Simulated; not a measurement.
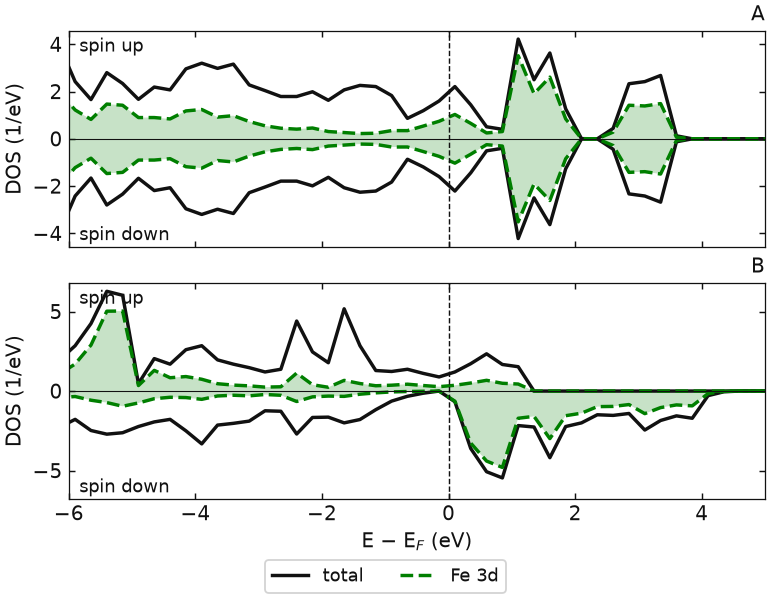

Spin-resolved densities of states of FeO$_{2}$, space group P4_2/mnm (No. 136), 6 atoms in the cell, in two magnetic states on the same cell (spin down negative; each from its own Fermi level). Method: DFT with r2SCAN, PAW plane waves, spin-polarised, 5×5×8 k mesh, 500 eV cutoff.

Which panel is which state: ferromagnetic and antiferromagnetic?

Answer. A is antiferromagnetic (net moment 0.0 μB, local moments 7.2 μB in all, metal); B is ferromagnetic (net moment 8.0 μB, local moments 8.0 μB in all, half-metal). Unequal spin channels mark a net moment; equal ones mean that moments cancel or are absent.

Which of these states is lowest in energy?

Answer. The ferromagnetic one; the antiferromagnetic state lies 9 meV an atom higher. Other orders weren't compared here.

The structure was built from a prototype or by substitution, so it need not be a known phase.

Run times: of two timed runs behind this (inputs of 6 atoms), the shorter took 50 s of wall time and the longer 69 s, on one thread (processor not recorded). The program was a development build.
